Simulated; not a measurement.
# Scatterers in a linear C chain

Which defect blocks the current most, and in which spin?

Calculated with an electronic-structure code; DFT RPBE, plane waves, PAW; relaxation of a chain's period, in the first sound run; inputs show where later runs differ.

## 1. Set-up

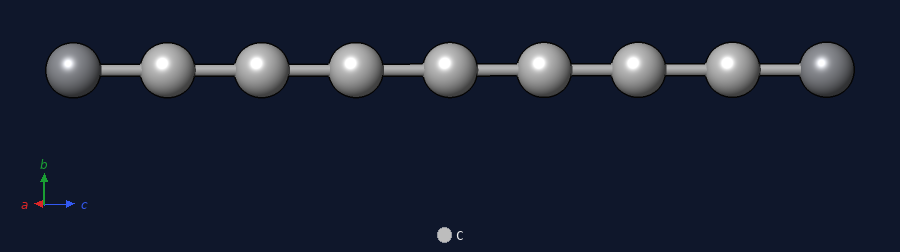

The cell as given, from the side, with the c axis across the page (carbon light grey). 1×1×6 cells are drawn. Some periodic images of atoms are drawn too.

The cell holds 1 atom: 1 C. Cell: a = 7.500 Å, b = 7.500 Å, c = 1.414 Å, α = 90.0°, β = 90.0°, γ = 90.0°. Vacuum lies along a and b. The structure's axis is c.

## 2. The relaxed wire

Band widths follow the bond lengths, so the chain is relaxed first. The atoms and the third cell vector are free; the box across stays fixed as vacuum. Moments are seeded so that a magnetic state can form if it lies lower. A Fermi-Dirac smearing is set since the result may be a metal. The pressure printed is a third of the stress's trace over the whole box, vacuum included; only the stress along the axis is relaxed.

The input, input.yaml:

```yaml
crystal:
  lattice:
    - [7.5, 0.0, 0.0]
    - [0.0, 7.5, 0.0]
    - [0.0, 0.0, 1.4136]
  atoms:
    - { symbol: C, position: [0.5, 0.5, 0.0], spin: 0.3 }
magnetization:
  spin_polarized: true
kpoints:
  mp_grid: { grid: [1, 1, 57] }
scf:
  occupations: { method: fermi_dirac, width: 0.05 }
hamiltonian:
  xc: rpbe
relax:
  cell: { fix: [a, b, alpha, beta, gamma] }
  max_steps: 60
```

Started as:

```
$ dft run input.yaml --threads 4 --pin off --max-ram 8192MiB --backend cpu --events-out ev --progress --plain --runs-dir out
```

Numbers of over 12 decimals in the logs are rounded to 6 here.

What it wrote:

```text
Engine: dft, aarch64-unknown-linux-gnu
Pseudopotentials: kind: paw
Pseudopotential: C, paw, valence charge 4, recommended cutoff 420 eV (normal), C.paw
Functional definition: RPBE
  parameter kappa = 0.804
  parameter beta = 0.066725
  exchange = rpbe_x(kappa = kappa, mu = beta*pi^2/3)
  correlation = pbe_c(beta = beta)
Crystal: 1 atoms, lattice volume = 79.515 Å³
Basis set: ecut = 420 eV, 1581 PW (Γ), exchange–correlation on 108×108×20 points (8 copies of the dense FFT grid, shifted against one another)
Bands: 7, of which v1, the nominal top of the filled ones, is band 2 counted from 1 (1 counted from 0)
Symmetry: 16 space group operations
Space group: P4/mmm (ITA 123), of the structure as read, at distance tolerance 4.3e-5 Å
Magnetic group: BNS 123.339 (UNI 999), of the structure as read, at distance tolerance 4.3e-5 Å
k-points: 29 of 57
Non-local potential: C, projectors of the file, l = 0: 2, l = 1: 2, l = 2: 1
PAW form: soft (Blöchl's): semilocal exchange-correlation on the pseudo side does not see the compensation charge
PAW frozen core: C, regenerated for the run's functional, and the local potential with it (the file was generated under x = pbe(κ = 0.804, μ = 0.219515), c = pbe(β = 0.066725))
PAW one-centre angular grid: C, 110 points (default); XC on 64 Gauss nodes
Initial density: superposition of atomic densities (neutral atoms: chi_scale 0, normalization atom)
Starting moments: Σ|m| = 0.3 μB on 1 of 1 site
Initial wavefunctions: pseudopotential atomic-orbital guess
Functional: x = rpbe, c = pbe(β = 0.066725)
SCF iter   1: F=—  HF=-251.133763 eV  |F-HF|=—  |Δ(HF+E_count)|=         —  Δρ=1.97e-2 (↑1.32e-2 ↓1.97e-2)  dr2=7.22e-1  dr2_m=2.93e-2  M=0.042 μB ∫|m|=0.044 μB  β_m=0.30  ethr=3.10e-3  ⟨swp⟩=6.3  Hψ=3240  notcnv=0
preconditioner: auto → none  [insulator: Δε(μ)=0.443 eV  Ē_g=16.022 eV  σ=0.050 eV  W_gap=0.55  n_scr=8 (ndim 8)  ℏωp=7.2 eV  f_vac=0.680  D(μ)=0.42/eV (n_scr^D=4)  ε∞_Penn≈1.2]
SCF iter   2: F=—  HF=-250.938521 eV  |F-HF|=—  |Δ(HF+E_count)|=   1.95e-1  Δρ=1.21e-2 (↑8.27e-3 ↓1.21e-2)  dr2=2.14e-1  dr2_m=1.57e-2  M=0.036 μB ∫|m|=0.037 μB  β_m=0.30  ethr=3.10e-3  ⟨swp⟩=3.0  Hψ=1234  notcnv=0  defer=31
SCF iter   3: F=—  HF=-250.872815 eV  |F-HF|=—  |Δ(HF+E_count)|=   6.57e-2  Δρ=4.55e-3 (↑4.55e-3 ↓3.73e-3)  dr2=8.24e-3  dr2_m=7.97e-3  M=0.034 μB ∫|m|=0.035 μB  β_m=0.30  ethr=3.10e-3  ⟨swp⟩=2.2  Hψ=727  notcnv=0  defer=31
SCF iter   4: F=—  HF=-250.876188 eV  |F-HF|=—  |Δ(HF+E_count)|=   3.37e-3  Δρ=2.62e-3 (↑2.14e-3 ↓2.62e-3)  dr2=5.49e-4  dr2_m=4.04e-3  M=0.033 μB ∫|m|=0.033 μB  β_m=0.30  ethr=2.06e-4  ⟨swp⟩=2.8  Hψ=714  notcnv=0  defer=43
SCF iter   5: F=—  HF=-250.877745 eV  |F-HF|=—  |Δ(HF+E_count)|=   1.56e-3  Δρ=1.74e-3 (↑1.74e-3 ↓1.72e-3)  dr2=5.71e-6  dr2_m=2.18e-3  M=0.030 μB ∫|m|=0.030 μB  β_m=0.30  ethr=1.37e-5  ⟨swp⟩=2.7  Hψ=577  notcnv=0  defer=43
SCF iter   6: F=—  HF=-250.878695 eV  |F-HF|=—  |Δ(HF+E_count)|=   9.50e-4  Δρ=1.30e-3 (↑1.29e-3 ↓1.30e-3)  dr2=7.73e-7  dr2_m=1.22e-3  M=0.027 μB ∫|m|=0.027 μB  β_m=0.30  ethr=1.43e-7  ⟨swp⟩=2.1  Hψ=751  notcnv=0  defer=43
SCF iter   7: F=—  HF=-250.879226 eV  |F-HF|=—  |Δ(HF+E_count)|=   5.31e-4  Δρ=9.94e-4 (↑9.94e-4 ↓9.94e-4)  dr2=3.83e-9  dr2_m=7.20e-4  M=0.024 μB ∫|m|=0.024 μB  β_m=0.30  ethr=1.93e-8  ⟨swp⟩=2.2  Hψ=503  notcnv=0  defer=43
Mixer restart at iter 7: flushing history
spin-set hold released at iteration 7 (site moments contracting): the magnetisation degrees of freedom join the quasi-Newton model from the next iteration; the mixer history was flushed
SCF iter   8: F=—  HF=-250.879542 eV  |F-HF|=—  |Δ(HF+E_count)|=   3.16e-4  Δρ=7.77e-4 (↑7.77e-4 ↓7.77e-4)  dr2=1.86e-9  dr2_m=4.40e-4  M=0.021 μB ∫|m|=0.021 μB  β_m=0.60  ethr=9.58e-11  ⟨swp⟩=3.3  Hψ=634  notcnv=0  defer=43
SCF iter   9: F=—  HF=-250.880099 eV  |F-HF|=—  |Δ(HF+E_count)|=   5.56e-4  Δρ=1.77e-4 (↑1.77e-4 ↓1.77e-4)  dr2=7.33e-11  dr2_m=2.28e-5  M=0.007 μB ∫|m|=0.007 μB  β_m=0.82  ethr=4.64e-11  ⟨swp⟩=4.1  Hψ=835  notcnv=0  defer=43
SCF iter  10: F=—  HF=-250.880134 eV  |F-HF|=—  |Δ(HF+E_count)|=   3.56e-5  Δρ=3.86e-5 (↑3.85e-5 ↓3.86e-5)  dr2=6.26e-11  dr2_m=1.09e-6  M=0.001 μB ∫|m|=0.001 μB  β_m=0.91  ethr=1.83e-12  ⟨swp⟩=4.7  Hψ=800  notcnv=0  defer=43
SCF iter  11: F=—  HF=-250.880136 eV  |F-HF|=—  |Δ(HF+E_count)|=   2.10e-6  Δρ=3.51e-6 (↑3.51e-6 ↓3.32e-6)  dr2=6.90e-11  dr2_m=8.49e-9  M=-0.000 μB ∫|m|=0.000 μB  β_m=0.96  ethr=1.56e-12  ⟨swp⟩=4.6  Hψ=979  notcnv=0
SCF iter  12: F=—  HF=-250.880136 eV  |F-HF|=—  |Δ(HF+E_count)|=   1.20e-8  Δρ=4.61e-7 (↑4.61e-7 ↓3.43e-7)  dr2=5.73e-11  dr2_m=1.11e-10  M=0.000 μB ∫|m|=0.000 μB  β_m=0.82  ethr=1.56e-12  ⟨swp⟩=3.1  Hψ=799  notcnv=0
SCF iter  13: F=—  HF=-250.880136 eV  |F-HF|=—  |Δ(HF+E_count)|=  2.12e-10  Δρ=1.30e-7 (↑1.01e-7 ↓1.30e-7)  dr2=2.87e-12  dr2_m=9.39e-12  M=0.000 μB ∫|m|=0.000 μB  β_m=0.74  ethr=1.43e-12  ⟨swp⟩=2.0  Hψ=679  notcnv=0
SCF iter  14: F=-250.880136 eV  HF=-250.880136 eV  |F-HF|=4.26e-13  |Δ(HF+E_count)|=  2.06e-11  Δρ=1.91e-8 (↑1.80e-8 ↓1.91e-8)  dr2=7.54e-15  dr2_m=2.48e-13  M=0.000 μB ∫|m|=0.000 μB  ethr=1.00e-12  ⟨swp⟩=2.0  Hψ=650  notcnv=0
WARN: the starting moments were not kept: the SCF closed with an absolute magnetisation of 9.0e-7 μB, where they sum to 0.3 μB in size (1 site). That is at most 0.1 of that sum. Measured as dr2_m measures the in/out step, that magnetisation stands 4.2e-13 eV from none, at or under the dr2_threshold of 1.0e-7 eV: it is no larger than a step whose dr2_m would equal this threshold. The system may hold no moment; this SC [...]
SCF 1 converged in 14 iterations: F = -250.880136 eV  dr2 = 7.54e-15
  greatest PAW one-centre occupation: 0.631 electrons in one spin orbital (limit 2), on the C atom at site 0 (counted from 0), in its partial waves of l = 0
relax step   1: F+E_penalty+E_count = -250.88013638 eV  Δ(F+E_penalty+E_count) = +0.000e0 eV  max|allowed force component| = 0.000e0 eV/Å  Δτ_max = 0.0000 Å  P = -6.378 GPa  Ω = 79.515 Å³  fix = [a, b, alpha, beta, gamma]  reactions: a +0.021, b +0.021 GPa  (14 SCF iters, dr2 threshold 1.00e-7 eV, accepted)
Crystal: 1 atoms, lattice volume = 75.639 Å³
Basis set: ecut = 420 eV, 1501 PW (Γ), exchange–correlation on 108×108×20 points (8 copies of the dense FFT grid, shifted against one another)
Initial density: handed on by an earlier stage of this run
Starting moments: Σ|m| = 0.3 μB on 1 of 1 site; this step starts from the density that it was given
Initial wavefunctions: those handed on with the density
iter 1 solved again at ethr=1.70e-3 eV; its pass at ethr=3.10e-3 eV (dr2=6.80e-2 eV) is discarded
[...]
iter 6 did not close the SCF: its close was put off for a magnetic moment that had not settled (scf_convergence_deferred on its scf_iter line)
SCF iter   6: F=-251.357437 eV  HF=-251.357437 eV  |F-HF|=1.61e-8  |Δ(HF+E_count)|=   4.91e-7  Δρ=6.36e-6 (↑4.36e-6 ↓6.36e-6)  dr2=4.64e-9  dr2_m=1.63e-8  M=0.000 μB ∫|m|=0.000 μB  β_m=0.96  ethr=3.20e-10  ⟨swp⟩=4.2  Hψ=950  notcnv=0
iter 7 did not close the SCF: its close was put off for a magnetic moment that had not settled (scf_convergence_deferred on its scf_iter line)
SCF iter   7: F=-251.357437 eV  HF=-251.357437 eV  |F-HF|=8.48e-11  |Δ(HF+E_count)|=   3.49e-8  Δρ=7.12e-7 (↑7.12e-7 ↓4.20e-7)  dr2=1.45e-10  dr2_m=1.49e-10  M=0.000 μB ∫|m|=0.000 μB  β_m=0.94  ethr=1.16e-10  ⟨swp⟩=1.6  Hψ=1174  notcnv=0
SCF iter   8: F=-251.357437 eV  HF=-251.357437 eV  |F-HF|=4.26e-13  |Δ(HF+E_count)|=  2.70e-10  Δρ=7.70e-8 (↑7.70e-8 ↓3.03e-8)  dr2=2.22e-12  dr2_m=9.17e-13  M=0.000 μB ∫|m|=0.000 μB  ethr=3.63e-12  ⟨swp⟩=1.0  Hψ=1101  notcnv=0
the starting moments were not kept: the SCF closed with an absolute magnetisation of 1.2e-6 μB, where they sum to 0.3 μB in size (1 site). That is at most 0.1 of that sum. Measured as dr2_m measures the in/out step, that magnetisation stands 8.3e-13 eV from none, at or under the dr2_threshold of 1.0e-7 eV: it is no larger than a step whose dr2_m would equal this threshold.
SCF 3 converged in 8 iterations: F = -251.357437 eV  dr2 = 2.22e-12
  greatest PAW one-centre occupation: 0.701 electrons in one spin orbital (limit 2), on the C atom at site 0 (counted from 0), in its partial waves of l = 0
relax step   3: F+E_penalty+E_count = -251.35743667 eV  Δ(F+E_penalty+E_count) = -1.093e-1 eV  max|allowed force component| = 0.000e0 eV/Å  Δτ_max = 0.0000 Å  P = +0.835 GPa  Ω = 71.762 Å³  energy of the carried Pulay correction = +1.973e-3 eV  fix = [a, b, alpha, beta, gamma]  reactions: a +0.033, b +0.033 GPa  (8 SCF iters, dr2 threshold 1.00e-7 eV, accepted)
[...]
relax step   4: F+E_penalty+E_count = -251.36195796 eV  Δ(F+E_penalty+E_count) = -4.521e-3 eV  max|allowed force component| = 0.000e0 eV/Å  Δτ_max = 0.0000 Å  P = +0.010 GPa  Ω = 72.394 Å³  energy of the carried Pulay correction = +1.801e-3 eV  fix = [a, b, alpha, beta, gamma]  reactions: a +0.033, b +0.033 GPa  (7 SCF iters, dr2 threshold 1.00e-7 eV, accepted)
[...]
relax step   5: F+E_penalty+E_count = -251.36087092 eV  Δ(F+E_penalty+E_count) = +1.087e-3 eV  max|allowed force component| = 0.000e0 eV/Å  Δτ_max = 0.0000 Å  P = -0.010 GPa  Ω = 72.394 Å³  fix = [a, b, alpha, beta, gamma]  reactions: a +0.016, b +0.016 GPa  stress off target by 6.12e-2 GPa on what of the cell is left free  SCF on the basis re-selected at this cell (its energy is not comparable with the rows above)  (5 SCF iters)
[...]
relax step   6: F+E_penalty+E_count = -251.36087879 eV  Δ(F+E_penalty+E_count) = -7.872e-6 eV  max|allowed force component| = 0.000e0 eV/Å  Δτ_max = 0.0000 Å  P = +0.010 GPa  Ω = 72.378 Å³  energy of the carried Pulay correction = +4.798e-6 eV  fix = [a, b, alpha, beta, gamma]  reactions: a +0.016, b +0.016 GPa  (6 SCF iters, dr2 threshold 9.37e-9 eV, accepted)
iter 1 solved again at ethr=7.30e-8 eV; its pass at ethr=3.10e-3 eV (dr2=2.92e-6 eV) is discarded
SCF iter   1: F=—  HF=-251.360878 eV  |F-HF|=—  |Δ(HF+E_count)|=         —  Δρ=2.30e-7 (↑2.30e-7 ↓2.30e-7)  dr2=2.17e-11  dr2_m=1.74e-13  M=0.000 μB ∫|m|=0.000 μB  β_m=0.30  ethr=7.30e-8  ⟨swp⟩=3.3  Hψ=4389  notcnv=0
eigensolver tolerance schedule: the retry pair's looser diagonalisation over-reported the residual by 134870.46 of it (diagonalisation noise at an unbounded share of the residual, at the tolerance the schedule requests for it); recorded, not acted on — ethr = c·dr2/N_el stays at c = 1.0e-1
preconditioner: auto → none  [insulator: Δε(μ)=0.738 eV  Ē_g=19.003 eV  σ=0.050 eV  W_gap=0.75  n_scr=12 (ndim 8)  ℏωp=8.7 eV  f_vac=0.732  D(μ)=0.53/eV (n_scr^D=4)  ε∞_Penn≈1.2]
SCF iter   2: F=—  HF=-251.360878 eV  |F-HF|=—  |Δ(HF+E_count)|=   3.70e-7  Δρ=1.74e-7 (↑1.71e-7 ↓1.74e-7)  dr2=9.94e-12  dr2_m=1.21e-13  M=0.000 μB ∫|m|=0.000 μB  β_m=0.34  ethr=1.00e-12  ⟨swp⟩=3.7  Hψ=1544  notcnv=0
SCF iter   3: F=-251.360878 eV  HF=-251.360878 eV  |F-HF|=3.47e-11  |Δ(HF+E_count)|=  3.93e-11  Δρ=1.19e-7 (↑1.16e-7 ↓1.19e-7)  dr2=4.05e-12  dr2_m=8.65e-14  M=0.000 μB ∫|m|=0.000 μB  ethr=1.00e-12  ⟨swp⟩=3.6  Hψ=1271  notcnv=0
the starting moments were not kept: the SCF closed with an absolute magnetisation of 4.3e-7 μB, where they sum to 0.3 μB in size (1 site). That is at most 0.1 of that sum. Measured as dr2_m measures the in/out step, that magnetisation stands 1.0e-13 eV from none, at or under the dr2_threshold of 1.0e-11 eV: it is no larger than a step whose dr2_m would equal this threshold.
SCF 7 converged in 3 iterations: F = -251.360878 eV  dr2 = 4.05e-12
relax step   7: F+E_penalty+E_count = -251.36087757 eV  Δ(F+E_penalty+E_count) = +1.227e-6 eV  max|allowed force component| = 0.000e0 eV/Å  Δτ_max = 0.0000 Å  P = +0.010 GPa  Ω = 72.378 Å³  fix = [a, b, alpha, beta, gamma]  reactions: a +0.016, b +0.016 GPa  stress off target by 1.60e-3 GPa on what of the cell is left free  SCF on the basis re-selected at this cell (its energy is not comparable with the rows above)  (3 SCF iters)
basis re-selected at this cell: Δ(F+E_penalty+E_count) = +1.227e-6 eV, ΔP = +0.000 GPa vs the last step (what re-selecting the basis moved, of the pressure what is left beyond the Pulay correction that the steps carried, after the strain that the cell walked since its last selection, with what the two solves' SCF thresholds leave and, on support functions, any second-order correction that the steps lacked; it is no measure of the basis error at this ecutwfc). This SCF's stress stands 1.60e-3 GPa from its target on what of the cell is left free (relax.cell.stress_tol is 5.00e-2 GPa) and its largest allowed force component is 0.00e0 eV/Å (relax.f_tol is 1.00e-2 eV/Å): [rest of the remark cut]
SCF converged after 3 iterations
Magnetization: 0.0000 μB (2.0000 up, 2.0000 down)
Absolute magnetization: 0.0000 μB (∫|ρ↑−ρ↓|, with the PAW one-centre terms)
Spin contamination: 0.0000 ħ² per cell (⟨S²⟩ above its minimum at these occupations)
Per-site moments (μB) at R_I (Å): [(1.329242377121362e-7, 0.530775)]
Free energy (F): -251.360878 eV
Harris-Foulkes:  -251.360878 eV  (|F-HF|=3.47e-11)
Internal energy: -251.356931 eV  (E = F + TS)
E sigma→0 (E₀):  -251.358904 eV
Entropy (-TS):   -0.003946 eV (-3.946 meV/atom)
Fermi energy:    -3.858383 eV
--- Per-component energies (eV) ---
  E_band       = -47.991397
  E_kinetic    = 88.162845
  E_local      = -459.813233  (includes V_loc(G=0)·N_el)
  E_nonlocal   = 27.198636
  E_hartree    = 180.253739
  E_xc         = -46.862544
  E_vxc        = -57.633364  (∫ρ·V_xc dr)
  E_paw        = -100.504069  (= ΣΔE_a)
  E_vpaw       = -6.413779  (= ΣTr[D̂ρ^β])
  E_aug_tail   = 0.000008  (compensation charges beyond the density's cutoff)
  E_ewald      = 60.222501
  E_core_change = -0.014814  (= ΣΔE_core)
  E_smearing   = -0.003946  (= −TS)
  E_closure    = 0.000000  (closes the sum)
  Σ components = -251.360878   (vs F -251.360878, Δ=0.00e0)
--- Forces (eV/Å), atoms counted from 1 ---
  atom   1  C      0.00000000     0.00000000     0.00000000
  max |Σ_I F_I| component: 8.68e-30 eV/Å
--- Stress (GPa, compression-positive) ---
        0.015568       0.000000       0.000000
        0.000000       0.015568       0.000000
        0.000000       0.000000      -0.001597
  P = ⅓ Tr σ = 0.0098 GPa (0.098 kbar)
--- Relaxed structure (5 steps of the walk, 5 accepted, 2 SCFs on fresh bases) ---
  F+E_penalty+E_count = -251.36087757 eV   max|allowed force component| = 0.000e0 eV/Å   (the final SCF, on the basis selected at the relaxed cell)
  cell:  # Å, volume = 72.3784 Å³
    - [7.5, 0.0, 0.0]
    - [0.0, 7.5, 0.0]
    - [0.0, 0.0, 1.286728]
  atoms:
    - { symbol: C, position: [0.5, 0.5, 0.0] }
```

The job ended after 5.2 s (4 threads of Arm Neoverse V1, shared host; peak memory 0.31 GiB; 19 s of CPU time).

Relaxation path:

```
step  energy less that of the first step (eV)  largest force component (eV/Å)  pressure (GPa)  volume (Å³)
   1                                   0.0000                          0.0000           -6.38        79.52
   2                                  -0.3680                          0.0000           -3.50        75.64
   3                                  -0.4773                          0.0000            0.84        71.76
   4                                  -0.4818                          0.0000            0.01        72.39
  5*                                  -0.4807                          0.0000           -0.01        72.39
   6                                  -0.4807                          0.0000            0.01        72.38
  7*                                  -0.4807                          0.0000            0.01        72.38
```

Relaxation steps marked * repeat the geometry before them on a plane-wave basis chosen anew for their cell, so energy and pressure can jump there.

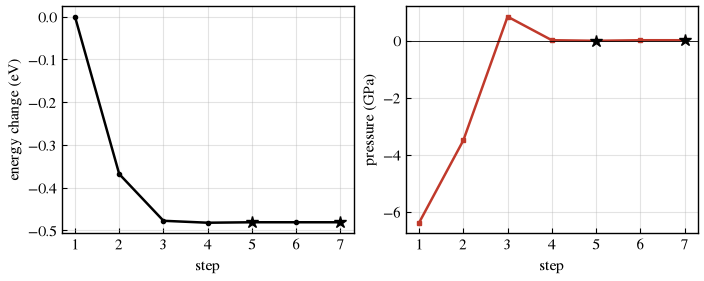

Energy and pressure along the relaxation. Stars mark steps on a basis chosen anew.

```csv
cell as run,before,after,change
c (Å),1.414,1.287,-9.0 %
```

The relaxed structure:

```cif
data_structure
_symmetry_space_group_name_H-M 'P 1'
_symmetry_Int_Tables_number 1
_cell_length_a 7.5000
_cell_length_b 7.5000
_cell_length_c 1.2867
_cell_angle_alpha 90.000
_cell_angle_beta 90.000
_cell_angle_gamma 90.000
_cell_volume 72.38
loop_
_atom_site_label
_atom_site_type_symbol
_atom_site_fract_x
_atom_site_fract_y
_atom_site_fract_z
_atom_site_occupancy
C1 C 0.50000 0.50000 0.00000 1
```

This step gave:

```yaml
energy_at_zero_smearing: -251.3589 eV
cell_length_along_the_wire: 1.287 Å
```

The cell's length comes to 1.287 Å with no moment.

(Part 1 of 6 ends here.)

[Logs are printed without paths, hosts, clocks, repeated set-up lines and the standing remarks that a program may print on its own settings, such as how far it seeks lower states.]

[Hosts, paths, dates, database ids (printed as entryN), source tags and the programs' standing remarks are cut or masked in the printed files.]
